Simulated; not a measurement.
# Molecular dynamics of rock-salt LiH, an end member of the LiF–LiH series (64 atoms)

Aim: follow rock-salt LiH, an end member of the LiF–LiH series (64 atoms) for a short time with forces from DFT, then look at structure and electrons in the last frame.

Main program and level: unnamed code; Kohn-Sham DFT, revPBE, PAW (set soft_2), plane waves.

## Step 1: The starting structure

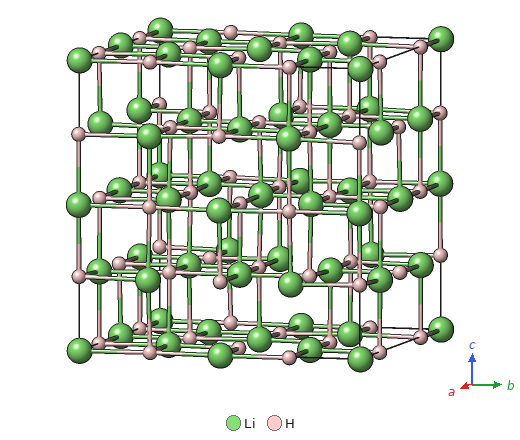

The cell as given, slightly off an axis (lithium green, hydrogen pink). Bonds to atoms that aren't drawn are left out. Some periodic images of atoms are drawn too.

The cell holds 64 atoms: 32 Li and 32 H. Its edges and angles: a = 8.166 Å, b = 8.166 Å, c = 8.166 Å, α = 90.0°, β = 90.0°, γ = 90.0°. It derives from LiH. Rock-salt LiF, 2 x 2 x 2 conventional cells, 32 of 32 F sites given to H at random (x = 1.000), lattice by Vegard's rule (a = 4.083 Å); not relaxed, displaced by a Gaussian of 0.02 Å.

Limits known from the start: The Brillouin zone is sampled at Γ only, in a cell whose shortest periodic width is 8 Å.

## Step 2: Dynamics started at 300 K

A Langevin thermostat couples each atom to a heat bath, at the price of damped dynamics. The time step is 0.5 fs, short enough for the stretching of bonds to hydrogen.

Input file input.yaml:

```yaml
crystal:
  lattice:
    - [8.166, 0.0, 0.0]
    - [0.0, 8.166, 0.0]
    - [0.0, 0.0, 8.166]
  atoms:
    - { symbol: Li, position: [0.99941, 0.00189, 0.99933] }
    - { symbol: H, position: [0.24761, 0.99983, 0.99749] }
    - { symbol: Li, position: [0.00057, 0.24558, 0.24974] }
    - { symbol: H, position: [0.24681, 0.24986, 0.24852] }
    - { symbol: Li, position: [0.2507, 0.0014, 0.24705] }
    - { symbol: H, position: [0.99767, 0.99888, 0.25476] }
    - { symbol: Li, position: [0.25312, 0.24827, 0.99546] }
    - { symbol: H, position: [0.99767, 0.25235, 0.00042] }
    - { symbol: Li, position: [0.00311, 0.99959, 0.50193] }
    - { symbol: H, position: [0.25157, 0.99958, 0.50112] }
    - { symbol: Li, position: [0.99408, 0.2487, 0.74472] }
    - { symbol: H, position: [0.2501, 0.24931, 0.75111] }
    - { symbol: Li, position: [0.24453, 0.9975, 0.75001] }
    - { symbol: H, position: [0.0015, 0.99874, 0.74485] }
    - { symbol: Li, position: [0.25114, 0.24926, 0.50439] }
    - { symbol: H, position: [0.00105, 0.25093, 0.50174] }
    - { symbol: Li, position: [0.00287, 0.50432, 0.99792] }
    - { symbol: H, position: [0.24856, 0.49979, 0.99639] }
    - { symbol: Li, position: [0.99969, 0.75391, 0.24975] }
    - { symbol: H, position: [0.25224, 0.75272, 0.25221] }
    - { symbol: Li, position: [0.24956, 0.49994, 0.25352] }
    - { symbol: H, position: [0.99385, 0.5008, 0.25069] }
    - { symbol: Li, position: [0.24723, 0.74868, 0.00161] }
    - { symbol: H, position: [0.99983, 0.7487, 0.99732] }
    - { symbol: Li, position: [0.99873, 0.49845, 0.49664] }
    - { symbol: H, position: [0.2494, 0.49641, 0.50178] }
    - { symbol: Li, position: [0.00125, 0.74775, 0.75174] }
    - { symbol: H, position: [0.24995, 0.7477, 0.75303] }
    - { symbol: Li, position: [0.24636, 0.50348, 0.74743] }
    - { symbol: H, position: [0.00167, 0.49913, 0.7527] }
    - { symbol: Li, position: [0.25035, 0.74909, 0.49654] }
    - { symbol: H, position: [0.99906, 0.74838, 0.50105] }
    - { symbol: Li, position: [0.50344, 0.00576, 0.99985] }
    - { symbol: H, position: [0.74683, 0.99799, 0.99726] }
    - { symbol: Li, position: [0.50014, 0.24776, 0.24933] }
    - { symbol: H, position: [0.74749, 0.24913, 0.25081] }
    - { symbol: Li, position: [0.75446, 0.00134, 0.24768] }
    - { symbol: H, position: [0.50054, 0.99901, 0.24748] }
    - { symbol: Li, position: [0.75438, 0.24838, 0.00191] }
    - { symbol: H, position: [0.49728, 0.25087, 0.99785] }
    - { symbol: Li, position: [0.49949, 0.99992, 0.50082] }
    - { symbol: H, position: [0.74984, 0.00137, 0.49876] }
    - { symbol: Li, position: [0.5005, 0.25011, 0.74797] }
    - { symbol: H, position: [0.74366, 0.25141, 0.74915] }
    - { symbol: Li, position: [0.74747, 0.00302, 0.75459] }
    - { symbol: H, position: [0.50149, 0.99488, 0.74855] }
    - { symbol: Li, position: [0.74353, 0.24524, 0.49985] }
    - { symbol: H, position: [0.49507, 0.25161, 0.49997] }
    - { symbol: Li, position: [0.50025, 0.49927, 0.00173] }
    - { symbol: H, position: [0.75373, 0.49784, 0.99748] }
    - { symbol: Li, position: [0.50063, 0.75218, 0.24649] }
    - { symbol: H, position: [0.747, 0.74783, 0.25264] }
    - { symbol: Li, position: [0.74869, 0.49995, 0.2502] }
    - { symbol: H, position: [0.49957, 0.49635, 0.2498] }
    - { symbol: Li, position: [0.75022, 0.75116, 0.99881] }
    - { symbol: H, position: [0.50219, 0.7498, 0.99873] }
    - { symbol: Li, position: [0.49948, 0.50459, 0.49926] }
    - { symbol: H, position: [0.74945, 0.50135, 0.49473] }
    - { symbol: Li, position: [0.50029, 0.74983, 0.7482] }
    - { symbol: H, position: [0.7504, 0.74917, 0.74905] }
    - { symbol: Li, position: [0.74949, 0.50095, 0.75065] }
    - { symbol: H, position: [0.50148, 0.49844, 0.74865] }
    - { symbol: Li, position: [0.74674, 0.7537, 0.50105] }
    - { symbol: H, position: [0.50025, 0.74914, 0.50081] }
kpoints:
  mp_grid: { grid: [1, 1, 1] }
hamiltonian:
  xc: revpbe
scf:
  occupations: { method: fixed }
output:
  forces: true
  stress: true
md:
  timestep: 0.5
  n_steps: 200
  ensemble: nvt_langevin
  temperature: 300
  initial_velocities: maxwell_boltzmann
  seed: 6102
```

Run with:

```bash
$ dft run input.yaml --threads 4 --pin off --max-ram 8192MiB --backend cpu --events-out ev --progress --plain --runs-dir out
```

Numbers of over 12 decimals in the logs are rounded to 6 here.

What it wrote:

```text
Warning: md: disabling space-group detection — thermal motion breaks the input geometry's symmetry, so no spatial operation reduces the k-mesh or symmetrises the density; time reversal is kept, so that k and −k are solved as one point where they differ and the mesh holds both, and exact exchange and, on two spinor components, a DFT+U term hold to it where the run has them: [...]
Warning: output.stress: scf.convergence.dr2_threshold = 6.4e-8 eV (the default of an md: trajectory) is looser than the 6.4e-9 eV advised for a printed stress (1e-10 eV for each atom of the cell: 64). What an SCF threshold leaves in a stress goes as its square root, and in the free energy as the threshold itself, and one threshold admits the most on a small cell: [...]
Engine: dft, aarch64-unknown-linux-gnu
Pseudopotentials: kind: paw
Pseudopotential: Li, paw, valence charge 3, recommended cutoff 420 eV (normal), Li.paw
Pseudopotential: H, paw, valence charge 1, recommended cutoff 420 eV (normal), H.paw
[... 5 lines on functional and potentials left out ...]
Crystal: 64 atoms, lattice volume = 544.538 Å³
Basis set: ecut = 420 eV, 10779 PW (Γ), exchange–correlation on 120×120×120 points (8 copies of the dense FFT grid, shifted against one another)
Bands: 128, of which v1, the nominal top of the filled ones, is band 64 counted from 1 (63 counted from 0)
Symmetry: 1 space group operations
k-points: 1
[... 5 lines on functional and potentials left out ...]
Initial density: superposition of atomic densities (neutral atoms: chi_scale 0, normalization atom), corrected by the library's trained network
Initial wavefunctions: pseudopotential atomic-orbital guess
Functional: x = revpbe(κ = 1.245, μ = 0.219515), c = pbe(β = 0.066725)
SCF iter   1: F=—  HF=-7099.780806 eV  |F-HF|=—  |Δ(HF+E_count)|=         —  Δρ=8.37e-3  dr2=3.48e-1  ethr=1.77e-3  ⟨swp⟩=5.0  Hψ=397  notcnv=0  defer=63
preconditioner: auto → Resta (q_TF=auto, 2.143 Å⁻¹)  ε∞=1.9  [insulator: Δε(μ)=3.162 eV  Ē_g=13.328 eV  n_scr=80 (ndim 8)  ℏωp=12.7 eV  f_vac=0.000  ε∞_Penn≈1.9]
SCF iter   2: F=—  HF=-7099.696054 eV  |F-HF|=—  |Δ(HF+E_count)|=   8.48e-2  Δρ=3.70e-3  dr2=7.42e-2  ethr=2.72e-4  ⟨swp⟩=9.0  Hψ=298  notcnv=0  defer=60
SCF iter   3: F=—  HF=-7099.686057 eV  |F-HF|=—  |Δ(HF+E_count)|=   1.00e-2  Δρ=4.16e-4  dr2=4.51e-4  ethr=5.80e-5  ⟨swp⟩=2.0  Hψ=105  notcnv=0  defer=11
automatic band count: iteration 3 solves 78 bands in place of 128: the levels show a gap, and the empty bands left out lie too high to hold charge; the band table lists the bands solved (type scf.n_extra_bands for more)
SCF iter   4: F=—  HF=-7099.687177 eV  |F-HF|=—  |Δ(HF+E_count)|=   1.12e-3  Δρ=2.74e-5  dr2=4.54e-6  ethr=3.53e-7  ⟨swp⟩=2.0  Hψ=105  notcnv=0  defer=11
SCF iter   5: F=—  HF=-7099.682264 eV  |F-HF|=—  |Δ(HF+E_count)|=   4.91e-3  Δρ=1.56e-5  dr2=9.94e-7  ethr=3.55e-9  ⟨swp⟩=3.0  Hψ=146  notcnv=0  defer=11
SCF iter   6: F=-7099.682265 eV  HF=-7099.682265 eV  |F-HF|=2.24e-7  |Δ(HF+E_count)|=   1.55e-6  Δρ=4.33e-6  dr2=5.88e-8  ethr=5.00e-11  ⟨swp⟩=4.0  Hψ=260  notcnv=0
SCF 1 converged in 6 iterations: F = -7099.682265 eV  dr2 = 5.88e-8
  greatest PAW one-centre occupation: 0.999 electrons in one spin orbital (limit 2), on the Li atom at site 16 (counted from 0), in its partial waves of l = 0
md step     0: t =     0.00 fs  T =   295.3 K  F+E_penalty+E_count = -7099.68226532 eV  E_kin = 2.443014 eV  P_inst = 2.0388 GPa  (6 SCF iters)
[... from here on, the SCF cycles and remarks between the steps are left out ...]
md step     1: t =     0.50 fs  T =   296.6 K  F+E_penalty+E_count = -7099.67362615 eV  E_kin = 2.453793 eV  P_inst = 2.0446 GPa  (6 SCF iters)
md step     2: t =     1.00 fs  T =   292.9 K  F+E_penalty+E_count = -7099.64919783 eV  E_kin = 2.422774 eV  P_inst = 2.0483 GPa  (6 SCF iters)
md step     3: t =     1.50 fs  T =   284.4 K  F+E_penalty+E_count = -7099.60938726 eV  E_kin = 2.353099 eV  P_inst = 2.0501 GPa  (6 SCF iters)
md step     4: t =     2.00 fs  T =   280.9 K  F+E_penalty+E_count = -7099.55513433 eV  E_kin = 2.323848 eV  P_inst = 2.0651 GPa  (6 SCF iters)
md step     5: t =     2.50 fs  T =   277.5 K  F+E_penalty+E_count = -7099.48747459 eV  E_kin = 2.296032 eV  P_inst = 2.0855 GPa  (4 SCF iters)
md step     6: t =     3.00 fs  T =   273.8 K  F+E_penalty+E_count = -7099.40686867 eV  E_kin = 2.265268 eV  P_inst = 2.1102 GPa  (4 SCF iters)
md step     7: t =     3.50 fs  T =   266.7 K  F+E_penalty+E_count = -7099.31559620 eV  E_kin = 2.205902 eV  P_inst = 2.1333 GPa  (4 SCF iters)
md step     8: t =     4.00 fs  T =   253.6 K  F+E_penalty+E_count = -7099.21703045 eV  E_kin = 2.097853 eV  P_inst = 2.1499 GPa  (4 SCF iters)
md step     9: t =     4.50 fs  T =   245.4 K  F+E_penalty+E_count = -7099.11290498 eV  E_kin = 2.029858 eV  P_inst = 2.1771 GPa  (4 SCF iters)
md step    10: t =     5.00 fs  T =   235.8 K  F+E_penalty+E_count = -7099.00522969 eV  E_kin = 1.950392 eV  P_inst = 2.2044 GPa  (6 SCF iters)
md step    11: t =     5.50 fs  T =   223.1 K  F+E_penalty+E_count = -7098.89737051 eV  E_kin = 1.845804 eV  P_inst = 2.2281 GPa  (4 SCF iters)
md step    12: t =     6.00 fs  T =   214.5 K  F+E_penalty+E_count = -7098.79157189 eV  E_kin = 1.774891 eV  P_inst = 2.2588 GPa  (4 SCF iters)
md step    13: t =     6.50 fs  T =   200.3 K  F+E_penalty+E_count = -7098.68988499 eV  E_kin = 1.656793 eV  P_inst = 2.2799 GPa  (4 SCF iters)
md step    14: t =     7.00 fs  T =   189.6 K  F+E_penalty+E_count = -7098.59412742 eV  E_kin = 1.568425 eV  P_inst = 2.3060 GPa  (4 SCF iters)
md step    15: t =     7.50 fs  T =   177.6 K  F+E_penalty+E_count = -7098.50514445 eV  E_kin = 1.468820 eV  P_inst = 2.3290 GPa  (4 SCF iters)
md step    16: t =     8.00 fs  T =   167.9 K  F+E_penalty+E_count = -7098.42569493 eV  E_kin = 1.388847 eV  P_inst = 2.3541 GPa  (4 SCF iters)
md step    17: t =     8.50 fs  T =   167.5 K  F+E_penalty+E_count = -7098.35645843 eV  E_kin = 1.386057 eV  P_inst = 2.3916 GPa  (4 SCF iters)
md step    18: t =     9.00 fs  T =   159.3 K  F+E_penalty+E_count = -7098.29774147 eV  E_kin = 1.317540 eV  P_inst = 2.4132 GPa  (4 SCF iters)
md step    19: t =     9.50 fs  T =   152.6 K  F+E_penalty+E_count = -7098.25167797 eV  E_kin = 1.262817 eV  P_inst = 2.4341 GPa  (4 SCF iters)
md step    20: t =    10.00 fs  T =   151.2 K  F+E_penalty+E_count = -7098.21724643 eV  E_kin = 1.250636 eV  P_inst = 2.4593 GPa  (6 SCF iters)
md step    21: t =    10.50 fs  T =   146.0 K  F+E_penalty+E_count = -7098.19317159 eV  E_kin = 1.207805 eV  P_inst = 2.4742 GPa  (4 SCF iters)
md step    22: t =    11.00 fs  T =   144.8 K  F+E_penalty+E_count = -7098.17773031 eV  E_kin = 1.197616 eV  P_inst = 2.4921 GPa  (4 SCF iters)
md step    23: t =    11.50 fs  T =   147.4 K  F+E_penalty+E_count = -7098.17085977 eV  E_kin = 1.219667 eV  P_inst = 2.5123 GPa  (4 SCF iters)
[...]
md step   193: t =    96.50 fs  T =   225.5 K  F+E_penalty+E_count = -7097.75351665 eV  E_kin = 1.865534 eV  P_inst = 2.8767 GPa  (4 SCF iters)
md step   194: t =    97.00 fs  T =   222.0 K  F+E_penalty+E_count = -7097.70477249 eV  E_kin = 1.836835 eV  P_inst = 2.8936 GPa  (4 SCF iters)
md step   195: t =    97.50 fs  T =   218.7 K  F+E_penalty+E_count = -7097.66019383 eV  E_kin = 1.808860 eV  P_inst = 2.9087 GPa  (4 SCF iters)
md step   196: t =    98.00 fs  T =   213.0 K  F+E_penalty+E_count = -7097.62221405 eV  E_kin = 1.761975 eV  P_inst = 2.9177 GPa  (4 SCF iters)
md step   197: t =    98.50 fs  T =   212.0 K  F+E_penalty+E_count = -7097.59134376 eV  E_kin = 1.753706 eV  P_inst = 2.9325 GPa  (4 SCF iters)
md step   198: t =    99.00 fs  T =   210.9 K  F+E_penalty+E_count = -7097.56618132 eV  E_kin = 1.744800 eV  P_inst = 2.9453 GPa  (4 SCF iters)
md step   199: t =    99.50 fs  T =   211.5 K  F+E_penalty+E_count = -7097.54818773 eV  E_kin = 1.749553 eV  P_inst = 2.9585 GPa  (4 SCF iters)
md step   200: t =   100.00 fs  T =   214.3 K  F+E_penalty+E_count = -7097.53712744 eV  E_kin = 1.772711 eV  P_inst = 2.9733 GPa  (6 SCF iters)
SCF converged after 6 iterations
Free energy (F): -7097.537127 eV
Harris-Foulkes:  -7097.537127 eV  (|F-HF|=1.48e-9)
Internal energy: -7097.537127 eV  (E = F + TS)
E sigma→0 (E₀):  -7097.537127 eV
Fermi energy:    0.724147 eV
--- Per-component energies (eV) ---
  E_band       = -2913.841052
  E_kinetic    = 1161.711519
  E_local      = -4123.323949  (includes V_loc(G=0)·N_el)
  E_nonlocal   = -1015.457840
  E_hartree    = 1164.653719
  E_xc         = -652.347381
  E_vxc        = -837.721620  (∫ρ·V_xc dr)
  E_paw        = -703.884167  (= ΣΔE_a)
  E_vpaw       = -428.317547  (= ΣTr[D̂ρ^β])
  E_aug_tail   = -0.039070  (compensation charges beyond the density's cutoff)
  E_ewald      = -2928.849959
  E_smearing   = -0.000000  (= −TS)
  E_closure    = -0.000000  (closes the sum)
  Σ components = -7097.537127   (vs F -7097.537127, Δ=0.00e0)
--- Forces (eV/Å), atoms counted from 1 ---
  atom   1  Li     0.00894114    -0.14123116     0.37859593
  atom   2  H      0.04615532    -0.07038740     0.10019067
  atom   3  Li    -0.53707153    -0.08780130     0.08968031
  atom   4  H      0.53995868     0.10402718     0.34087037
  atom   5  Li    -0.36968213    -0.51664679    -0.21557243
  atom   6  H      0.12146943    -0.54707994     0.27152671
  atom   7  Li    -0.19592569     0.34367702    -0.51635079
  atom   8  H     -0.07281628    -0.14132146    -0.19482619
  atom   9  Li    -0.12977627     0.52120882     0.14963258
  atom  10  H      0.24440933     0.60282233     0.10620419
  atom  11  Li    -0.13920905    -0.23770630     0.16006353
  atom  12  H      0.38097481     0.46000381    -0.29762034
  atom  13  Li    -0.16222383    -0.09982250     0.05656609
  atom  14  H      0.14675161     0.21177166    -0.16906463
[...]
atom  63  Li     0.05916343    -0.00634299    -0.34466939
  atom  64  H      0.14943120     0.21443155    -0.01614373
  max |Σ_I F_I| component: 6.80e-5 eV/Å
--- Stress (GPa, compression-positive) ---
        2.195402      -0.148578       0.077681
       -0.148578       3.416563       0.060307
        0.077680       0.060307       2.264716
  P = ⅓ Tr σ = 2.6256 GPa (26.256 kbar)
--- MD trajectory: 200 steps, t = 0.0 → 100.0 fs ---
  final state: T = 214.3 K   F+E_penalty+E_count = -7097.53712744 eV   E_kin = 1.772711 eV
```

Elapsed: 19 min, on 4 threads of Arm Neoverse N1, shared host; peak memory 0.47 GiB; 19 min of CPU time.

In the SCF lines HF is the Harris–Foulkes energy and dr2 the Hartree energy of the density residual, in eV; the loop may stop once dr2 is under the threshold and the program's other checks hold. Hψ counts applications of the Hamiltonian.

The program notes that the SCF threshold is loose for the stress and it switched symmetry off.

The trajectory, sampled:

| time (fs) | T (K) | potential (meV/atom) |
| --- | --- | --- |
| 0.0 | 295 | 0.0 |
| 6.5 | 200 | 15.5 |
| 13.5 | 160 | 22.8 |
| 20.0 | 170 | 21.0 |
| 26.5 | 161 | 23.0 |
| 33.5 | 143 | 28.3 |
| 40.0 | 162 | 27.5 |
| 46.5 | 222 | 21.8 |
| 53.5 | 185 | 25.5 |
| 60.0 | 198 | 23.5 |
| 66.5 | 255 | 21.9 |
| 73.5 | 241 | 25.8 |
| 80.0 | 220 | 29.6 |
| 86.5 | 279 | 24.9 |
| 93.5 | 265 | 25.0 |
| 100.0 | 214 | 33.5 |

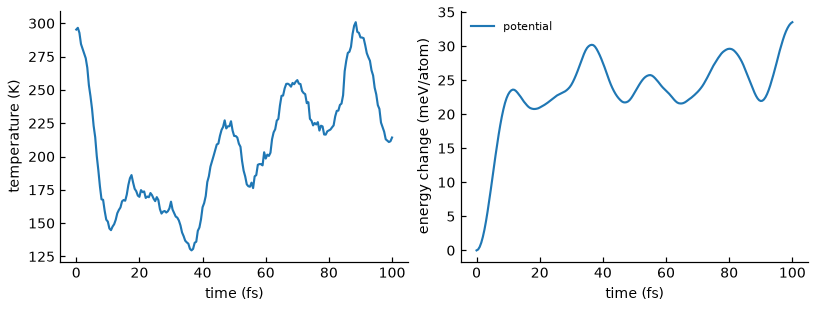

Temperature and energies against time.

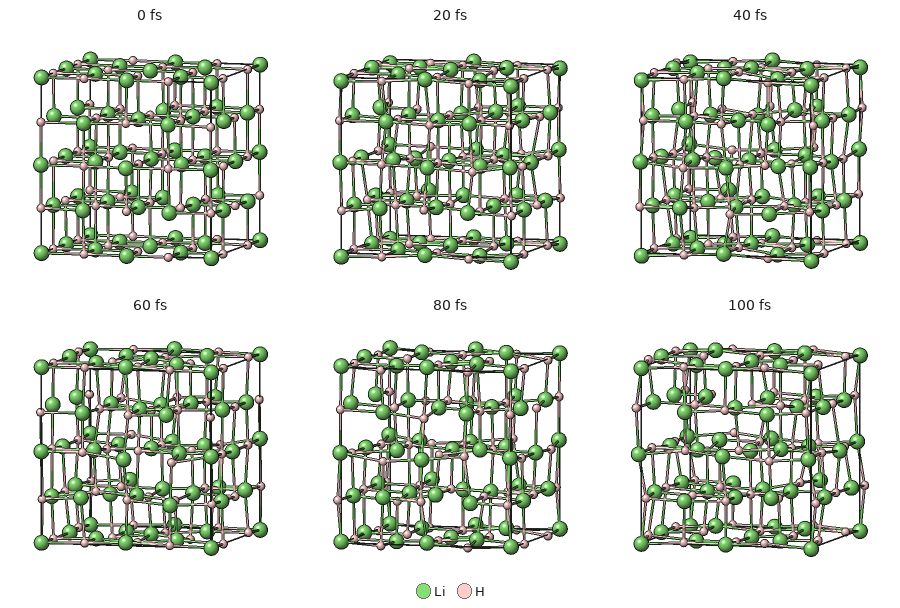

6 frames of the run. Bonds to atoms that aren't drawn are left out.

Mean square displacement from the first frame to the last: Li 0.037 Å², H 0.041 Å².

The mean square displacement by time lag:

| time lag (fs) | H (Å²) | Li (Å²) |
| --- | --- | --- |
| 0.5 | 1.3e-4 | 1.9e-5 |
| 2.5 | 0.00311 | 4.6e-4 |
| 6.5 | 0.0189 | 0.00297 |
| 8.5 | 0.0300 | 0.00494 |
| 12.5 | 0.0531 | 0.0100 |
| 14.5 | 0.0631 | 0.0130 |
| 17.0 | 0.0728 | 0.0170 |
| 21.0 | 0.0799 | 0.0238 |
| 23.0 | 0.0798 | 0.0273 |
| 27.0 | 0.0738 | 0.0341 |
| 29.0 | 0.0692 | 0.0374 |
| 33.5 | 0.0579 | 0.0444 |
| 35.5 | 0.0534 | 0.0472 |
| 37.5 | 0.0494 | 0.0498 |
| 41.5 | 0.0437 | 0.0543 |
| 43.5 | 0.0420 | 0.0562 |
| 47.5 | 0.0408 | 0.0593 |
| 50.0 | 0.0415 | 0.0607 |

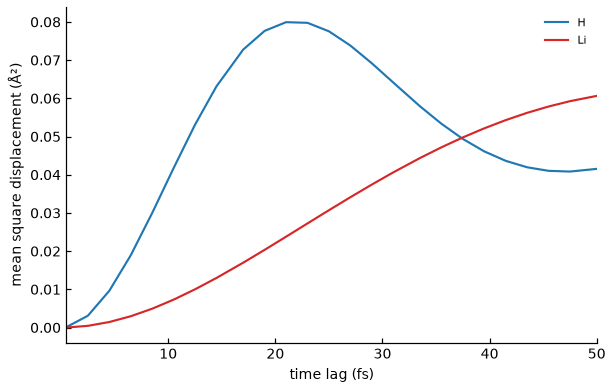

Mean square displacement against time lag.

The drift taken off is the plain mean over atoms, not the centre of mass, so with hydrogen in the cell the heavy atoms' values at short lags are too large.

Over the second half of 100 fs the temperature averages 233 K, rising from about 196 to 255 K (means over the first and last quarter of that half). From first frame to last H has the largest mean square displacement, 0.041 Å² at the end; the farthest move is 0.46 Å. The mean temperature of 233 K lies well off the 300 K of the input, so the thermostat hasn't yet brought the run to equilibrium. The run spans 0.10 ps, too short for its means to be equilibrium values.

(Part 1 of 2 ends here.)

[Logs are printed without paths, hosts, clocks, repeated set-up lines and the standing remarks that a program may print on its own settings, such as how far it seeks lower states.]

[Hosts, paths, dates, database ids (printed as entryN), source tags and the programs' standing remarks are cut or masked in the printed files.]
